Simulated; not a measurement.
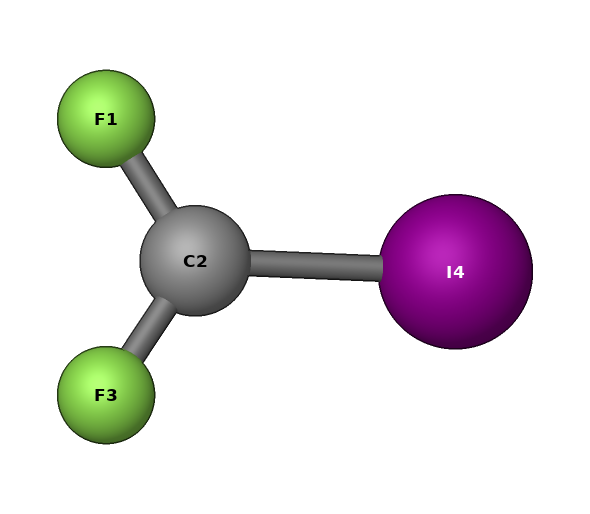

The questions are on Mulliken charges. Charge +1, singlet. The computed structure is the end point of a PBE0-D4/def2-TZVP optimisation. No frequency run is at hand to confirm it as a minimum. Level of theory: RKS PBE0-D4/def2-TZVP, core potentials on I.

Give the Mulliken charges atom by atom.

```tsv
atom	value (e)
F1	0.05
C2	0.35
F3	0.05
I4	0.56
```

Mulliken values depend strongly on the basis set and can even reverse the polarity of a bond.

Time and hardware: the PBE0-D4/def2-TZVP run behind this (4 atoms in its input) needed 14 s on 2 threads of Intel Xeon Platinum 8259CL. The host was shared, so the time is rough. The program was a development build.
